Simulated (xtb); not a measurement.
# C3H12AsSi (charge +2): energy and gradient calculation

- system: C3H12AsSi, charge +2, multiplicity 2
- method: GFN2-xTB (xtb 6.7.1)

The geometry is that of the parent species in another charge or spin state. The geometry comes from this level: GFN2-xTB.

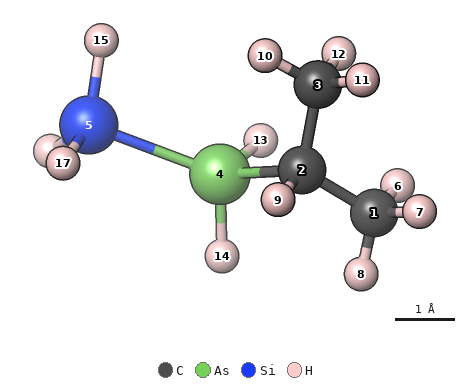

**Figure 1.** The structure (ball-and-stick view, seen at a tilt; atoms are numbered from 1 in the order of the input). Bond lengths as drawn: As–C 2.00 Å, As–H 1.48 Å, As–Si 2.41 Å, C–C 1.52 to 1.53 Å, C–H 1.09 to 1.10 Å and H–Si 1.46 to 1.47 Å.

### Key numbers

| quantity | value |
| --- | --- |
| outcome | converged |
| electrons treated | 31 |
| total energy | −15.559482 hartree |
| dispersion energy | −0.008626 hartree |
| basis functions | 44 |
| largest force | 2.271 eV/Å |
| hardware | 1 thread of Intel Xeon (Sapphire Rapids), 16 GiB of memory available, shared host |
| peak memory | 0.071 GiB |

### The input (in.coord)
```
$coord angs
     0.5272100    -1.2355000    -1.7703200  C
     0.6914900    -0.5870800    -0.4027900  C
     1.6103300     0.6298800    -0.4296700  C
    -1.0983700    -0.0009800     0.2561400  As
    -1.5310500     0.9538900     2.4287400  Si
     0.1139600    -0.5265100    -2.4905700  H
     1.4949800    -1.5672700    -2.1416100  H
    -0.1304100    -2.1064900    -1.7166700  H
     1.0711600    -1.3222100     0.3183800  H
     1.7184700     1.0628700     0.5689100  H
     2.5996900     0.3469700    -0.7833800  H
     1.2160400     1.3946300    -1.1035200  H
    -1.5677400     0.8682800    -0.8416900  H
    -1.9784000    -1.1460600    -0.0471600  H
    -0.8189700     2.2341900     2.3609100  H
    -2.9923900     1.0412300     2.4721300  H
    -0.9259900    -0.0398400     3.3221500  H
$end
```

Launched with:
```bash
xtb in.coord --gfn 2 --grad -c 2 -u 1 --json > in.out
```

### Output
```
* xtb version 6.7.1
   ID    Z sym.   atoms
    1    6 C      1-3
    2   33 As     4
    3   14 Si     5
    4    1 H      6-17

           -------------------------------------------------
          |                Calculation Setup                |
           -------------------------------------------------

          program call               : xtb in.coord --gfn 2 --grad -c 2 -u 1 --json
          coordinate file            : in.coord
          omp threads                :                     1

           -------------------------------------------------
          |                 G F N 2 - x T B                 |
           -------------------------------------------------

      * Hamiltonian:
        H0-scaling (s, p, d)           1.850000    2.230000    2.230000
        zeta-weighting                 0.500000
      * Dispersion:
        s8                             2.700000
        a1                             0.520000
        a2                             5.000000
        s9                             5.000000
      * Repulsion:
        kExp                           1.500000    1.000000
        rExp                           1.000000
      * Coulomb:
        alpha                          2.000000
        third order                    shell-resolved
        anisotropic                    true
        a3                             3.000000
        a5                             4.000000
        cn-shift                       1.200000
        cn-exp                         4.000000
        max-rad                        5.000000

          ...................................................
          :                      SETUP                      :
          :.................................................:
          :  # basis functions                  44          :
          :  # atomic orbitals                  42          :
          :  # shells                           24          :
          :  # electrons                        31          :
          :  max. iterations                   250          :
          :  Hamiltonian                  GFN2-xTB          :
          :  restarted?                      false          :
          :  GBSA solvation                  false          :
          :  PC potential                    false          :
          :  electronic temp.          300.0000000     K    :
          :  accuracy                    1.0000000          :
          :  -> integral cutoff          0.2500000E+02      :
          :  -> integral neglect         0.1000000E-07      :
          :  -> SCF convergence          0.1000000E-05 Eh   :
          :  -> wf. convergence          0.1000000E-03 e    :
          :  Broyden damping             0.4000000          :
          :  net charge                          2          :
          :  unpaired electrons                  1          :
          ...................................................

 iter      E             dE          RMSdq      gap      omega  full diag
   1    -15.5869897 -0.155870E+02  0.102E+01    5.73       0.0  T
   2    -15.7104427 -0.123453E+00  0.329E+00    3.91       1.0  T
   3    -15.6420503  0.683924E-01  0.360E+00    5.36       1.0  T
   4    -15.7181338 -0.760836E-01  0.175E+00    4.06       1.0  T
   5    -15.7448373 -0.267035E-01  0.147E+00    4.58       1.0  T
   6    -15.7464662 -0.162893E-02  0.130E+00    4.65       1.0  T
   7    -15.7511903 -0.472405E-02  0.493E-01    4.99       1.0  T
   8    -15.7501656  0.102462E-02  0.410E-01    4.91       1.0  T
   9    -15.7515001 -0.133441E-02  0.128E-01    5.00       1.0  T
  10    -15.7515570 -0.569553E-04  0.655E-02    4.99       1.0  T
  11    -15.7515592 -0.217132E-05  0.527E-02    4.99       1.0  T
  12    -15.7515601 -0.966995E-06  0.306E-02    4.99       1.0  T
  13    -15.7515624 -0.229714E-05  0.102E-02    4.99       2.4  T
  14    -15.7515625 -0.186304E-07  0.731E-03    4.99       3.3  T
  15    -15.7515626 -0.185994E-06  0.343E-03    4.99       7.1  T
  16    -15.7515627 -0.520682E-07  0.179E-03    4.99      13.6  T
  17    -15.7515627 -0.499644E-08  0.388E-04    4.99      62.5  T
  18    -15.7515627 -0.771241E-10  0.128E-04    4.99     189.9  T

   *** convergence criteria satisfied after 18 iterations ***

         #    Occupation            Energy/Eh            Energy/eV
      -------------------------------------------------------------
         1        2.0000           -1.0942481             -29.7760
       ...           ...                  ...                  ...
        10        2.0000           -0.7916728             -21.5425
        11        2.0000           -0.7801887             -21.2300
        12        2.0000           -0.7742202             -21.0676
        13        2.0000           -0.7707593             -20.9734
        14        2.0000           -0.7670066             -20.8713
        15        1.9998           -0.7655925             -20.8328
        16        1.0003           -0.7497092             -20.4006 (HOMO)
        17                         -0.5663912             -15.4123 (LUMO)
        18                         -0.5536458             -15.0655
        19                         -0.5512753             -15.0010
        20                         -0.5128899             -13.9564
        21                         -0.5100947             -13.8804
       ...                                ...                  ...
        42                          1.2170353              33.1172
      -------------------------------------------------------------
                  HL-Gap            0.1833180 Eh            4.9883 eV
             Fermi-level           -0.7078013 Eh          -19.2603 eV

 SCC (total)                   0 d,  0 h,  0 min,  0.011 sec
 SCC setup                      ...        0 min,  0.000 sec (  0.818%)
 Dispersion                     ...        0 min,  0.000 sec (  0.582%)
 classical contributions        ...        0 min,  0.000 sec (  0.216%)
 integral evaluation            ...        0 min,  0.001 sec ( 12.380%)
 iterations                     ...        0 min,  0.006 sec ( 58.632%)
 molecular gradient             ...        0 min,  0.003 sec ( 26.293%)
 printout                       ...        0 min,  0.000 sec (  1.004%)

         :::::::::::::::::::::::::::::::::::::::::::::::::::::
         ::                     SUMMARY                     ::
         :::::::::::::::::::::::::::::::::::::::::::::::::::::
         :: total energy             -15.559481925971 Eh    ::
         :: gradient norm              0.071157669699 Eh/a0 ::
         :: HOMO-LUMO gap              4.988338009508 eV    ::
         ::.................................................::
         :: SCC energy               -15.751527542810 Eh    ::
         :: -> isotropic ES            0.340100668275 Eh    ::
         :: -> anisotropic ES         -0.024808087885 Eh    ::
         :: -> anisotropic XC          0.004452491455 Eh    ::
         :: -> dispersion             -0.008626076921 Eh    ::
         :: repulsion energy           0.192045616840 Eh    ::
         :: add. restraining           0.000000000000 Eh    ::
         :: total charge               2.000000000000 e     ::
         :::::::::::::::::::::::::::::::::::::::::::::::::::::

           -------------------------------------------------
          |                Property Printout                |
           -------------------------------------------------

    * Orbital Energies and Occupations

         #    Occupation            Energy/Eh            Energy/eV
      -------------------------------------------------------------
         1        2.0000           -1.0942481             -29.7760
       ...           ...                  ...                  ...
         4        2.0000           -0.9286307             -25.2693
         5        2.0000           -0.8911805             -24.2503
         6        2.0000           -0.8496897             -23.1212
         7        2.0000           -0.8369717             -22.7752
         8        2.0000           -0.8241294             -22.4257
         9        2.0000           -0.8056867             -21.9239
        10        2.0000           -0.7916728             -21.5425
        11        2.0000           -0.7801887             -21.2300
        12        2.0000           -0.7742202             -21.0676
        13        2.0000           -0.7707593             -20.9734
        14        2.0000           -0.7670066             -20.8713
        15        1.9998           -0.7655925             -20.8328
        16        1.0003           -0.7497092             -20.4006 (HOMO)
        17                         -0.5663912             -15.4123 (LUMO)
        18                         -0.5536458             -15.0655
        19                         -0.5512753             -15.0010
        20                         -0.5128899             -13.9564
        21                         -0.5100947             -13.8804
        22                         -0.4174186             -11.3585
        23                         -0.4005551             -10.8997
        24                         -0.3841558             -10.4534
        25                         -0.3231337              -8.7929
        26                         -0.2798576              -7.6153
        27                         -0.2640680              -7.1857
       ...                                ...                  ...
        42                          1.2170353              33.1172
      -------------------------------------------------------------
                  HL-Gap            0.1833180 Eh            4.9883 eV
             Fermi-level           -0.7078013 Eh          -19.2603 eV

     #   Z          covCN         q      C6AA      α(0)
     1   6 C        3.821    -0.137    23.114     6.842
     2   6 C        3.790     0.009    20.440     6.439
     3   6 C        3.827    -0.144    23.243     6.860
     4  33 As       3.921     0.137   210.246    26.570
     5  14 Si       3.662     0.566    95.813    18.761
     6   1 H        0.924     0.154     1.362     1.825
     7   1 H        0.925     0.215     1.025     1.583
     8   1 H        0.924     0.138     1.472     1.898
     9   1 H        0.924     0.150     1.392     1.845
    10   1 H        0.924     0.121     1.608     1.983
    11   1 H        0.925     0.189     1.158     1.683
    12   1 H        0.924     0.139     1.467     1.894
    13   1 H        0.974     0.112     1.674     2.022
    14   1 H        0.974     0.119     1.614     1.985
    15   1 H        0.917     0.070     2.090     2.261
    16   1 H        0.918     0.094     1.839     2.121
    17   1 H        0.917     0.066     2.126     2.281

 Mol. C6AA /au·bohr⁶  :       2812.229337
 Mol. C8AA /au·bohr⁸  :     112778.247533
 Mol. α(0) /au        :         88.853216

Wiberg/Mayer (AO) data.
largest (>0.10) Wiberg bond orders for each atom

 ---------------------------------------------------------------------------
     #   Z sym  total        # sym  WBO       # sym  WBO       # sym  WBO
 ---------------------------------------------------------------------------
     1   6 C    3.951 --     2 C    1.056     8 H    0.936     6 H    0.908
                             7 H    0.817     4 As   0.148
     2   6 C    3.932 --     1 C    1.056     3 C    1.047     9 H    0.891
                             4 As   0.784
     3   6 C    3.968 --     2 C    1.047    10 H    0.943    12 H    0.916
                            11 H    0.858     4 As   0.117
     4  33 As   3.822 --    13 H    0.903    14 H    0.902     2 C    0.784
                             5 Si   0.521     1 C    0.148     3 C    0.117
     5  14 Si   3.173 --    17 H    0.842    15 H    0.839    16 H    0.812
                             4 As   0.521
     6   1 H    0.971 --     1 C    0.908
     7   1 H    0.928 --     1 C    0.817
     8   1 H    0.980 --     1 C    0.936
     9   1 H    0.977 --     2 C    0.891
    10   1 H    0.985 --     3 C    0.943
    11   1 H    0.957 --     3 C    0.858
    12   1 H    0.979 --     3 C    0.916
    13   1 H    0.987 --     4 As   0.903
    14   1 H    0.986 --     4 As   0.902
    15   1 H    0.993 --     5 Si   0.839
    16   1 H    0.971 --     5 Si   0.812
    17   1 H    0.994 --     5 Si   0.842
 ---------------------------------------------------------------------------

Topologies differ in total number of bonds
Writing topology from bond orders to xtbtopo.mol

molecular dipole:
                 x           y           z       tot (Debye)
 q only:       -1.471       0.576       1.816
   full:       -1.865       0.378       1.606       6.329
molecular quadrupole (traceless):
                xx          xy          yy          xz          yz          zz
 q only:        0.639      -6.687     -12.487     -20.890      14.723      11.849
  q+dip:        3.420      -6.893     -12.549     -20.655      12.908       9.130
   full:        2.767      -7.146     -12.489     -20.545      13.374       9.722

           -------------------------------------------------
          | TOTAL ENERGY              -15.559481925971 Eh   |
          | GRADIENT NORM               0.071157669699 Eh/α |
          | HOMO-LUMO GAP               4.988338009508 eV   |
           -------------------------------------------------

------------------------------------------------------------------------
------------------------------------------------------------------------
 total:
 *  cpu-time:     0 d,  0 h,  0 min,  0.018 sec
 * ratio c/w:     0.999 speedup
 SCF:
 *  cpu-time:     0 d,  0 h,  0 min,  0.011 sec
 * ratio c/w:     0.999 speedup
```
